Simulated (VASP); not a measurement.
# The band structure of Ir(110)

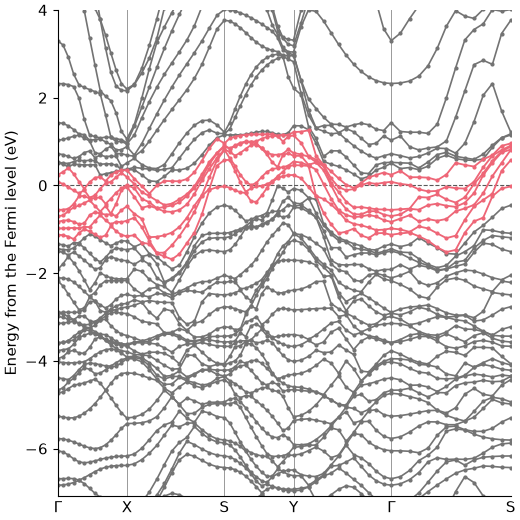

Ir(110) as a slab 8 Å thick; a = 3.840 Å and b = 2.715 Å in the plane. These bands were taken from a PBE calculation by VASP (a plane-wave cutoff of 300 eV and 11 × 15 × 1 k-points). Dots are the computed points. Zero is the Fermi level.

There is no gap: seven bands pass through the Fermi level on the path. The lowest of them runs from −1.69 eV between X and S (about 46 % of the way from X) to 0.24 eV at Y. Another, higher up, runs from −1.54 eV between X and S (about 31 % of the way from X) to 0.58 eV between S and Y (about 8 % of the way from S). Spin–orbit coupling is left out.

Cost of the run (VASP, SCF, bands and DOS, PBE, Ir, 7 atoms, k-mesh 11×15×1, cutoff 300 eV): 88 s of wall time on 2 MPI ranks of Intel Xeon 6975P-C (Granite Rapids), shared host.
